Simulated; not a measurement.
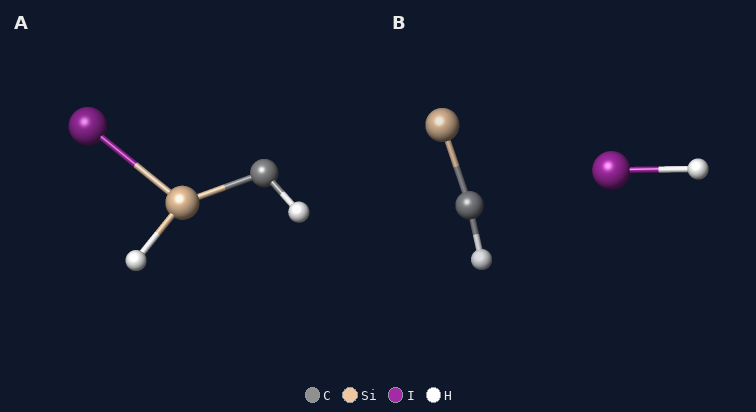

2 stationary structures of one formula. State: charge −1, singlet. Geometries: PBE-D4/def2-SVPD. Electronic energies: PBE-D4/def2-SVPD, without zero-point energy. No frequency run is at hand to confirm each as a minimum.

**Which is lowest in energy, and by how much?**

A is lowest (Cs); B lies 0.587 eV above it (Cs).

Timing: of two timed runs behind this (inputs of 5 atoms), the shorter took 18 s of wall time and the longer 1.9 min, on 2 threads of Arm Neoverse V1. The hosts were shared, so the times are rough. The program was a development build.
